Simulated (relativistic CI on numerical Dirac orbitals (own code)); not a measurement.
## Pt²⁺: relativistic CI calculation

Pt²⁺. Computed at this level: Dirac-Coulomb-Breit CI, KLI orbitals optimised for each configuration, model QED (radiative potential, 1s self-energy scaled to tabulated hydrogen-like ionisation energies), valence Slater integrals scaled by 0.9, multiplet model of core-to-valence dipole absorption (relativistic CI on numerical Dirac orbitals, in-house).

**Input**
```
atom Pt  Z=78  charge=2  electrons=76
nucleus A=195  rms_radius_fm=5.4270
hamiltonian dirac-coulomb  breit=on  qed=on  c_scale=1
orbitals kli  potential=per-configuration
slater_scale 0.9
correlation none
mixing on
configurations
  [Xe] 4f14 5d8
  [Xe] 4f13 5d9
end
absorption N6,7 T=300 lorentz=0.45 gauss=0.3
crystal_field free
```

The program writes its results to a structured record and prints no log; tables and figures of this report are taken from that record.

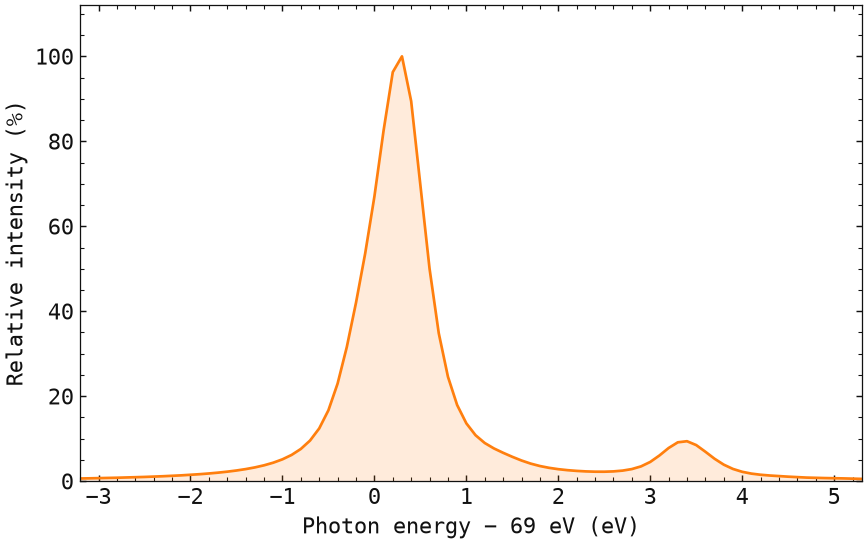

Figure 1. N₆,₇ X-ray absorption of Pt III (Pt²⁺), [Xe] 4f¹⁴ 5d⁸, in no crystal field (free ion). Multiplet model: relativistic Dirac–Coulomb–Breit theory, one configuration a step, Slater integrals scaled by 0.9, 300 K, Voigt broadening (Lorentzian 0.45 eV, Gaussian 0.3 eV full widths), computed with a radial Dirac CI code. The main maxima lie at 69.3 eV (100) and 72.4 eV (9), heights in % of the largest; the centroid is at 69.5 eV. The lower edge holds 0.92 of the intensity (branching ratio, edges parted at 72 eV), and the core spin-orbit splitting of the orbitals is 3.55 eV. The ground state has S = 0.98.

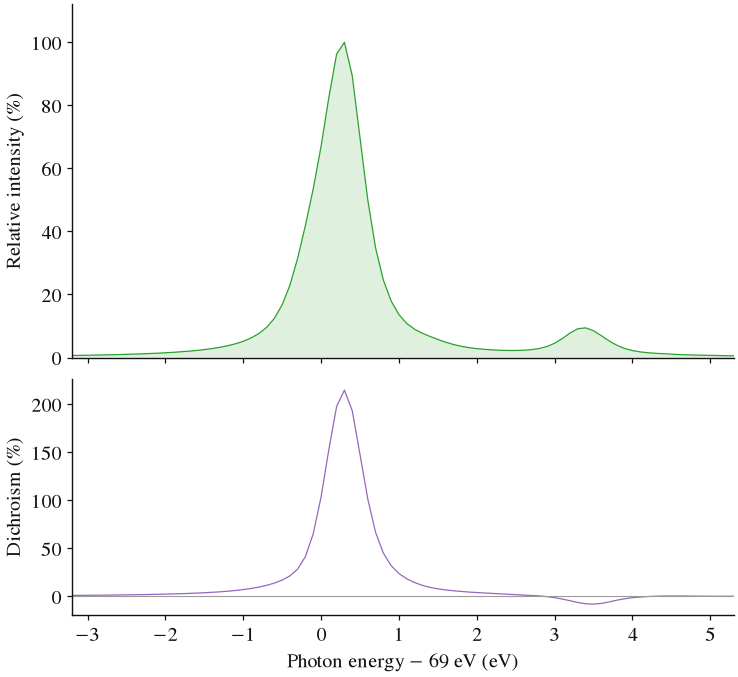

Figure 2. N₆,₇ X-ray absorption of Pt²⁺ (platinum, Z = 78), [Xe] 4f¹⁴ 5d⁸, in no crystal field (free ion). Dichroism is for the ground state at zero temperature, magnetised by an exchange field of 10 meV on Sz. The ground state has S = 0.98. The circular dichroism (Δm = −1 less Δm = +1) is largest at 69.3 eV, 215 % of the isotropic maximum; its integrals over the lower and upper edge are 0.537 and −0.027 of the sum over the three polarisations. The magnetised ground state has ⟨Lz⟩ = −3.03 and ⟨Sz⟩ = −0.97.

**Key numbers**

| quantity | value |
| --- | --- |
| outcome | converged |
| hardware | 1 CPU thread, shared host |

**Remarks**

Limits: free-ion energies, so absolute edge positions are off by a few eV from solids.
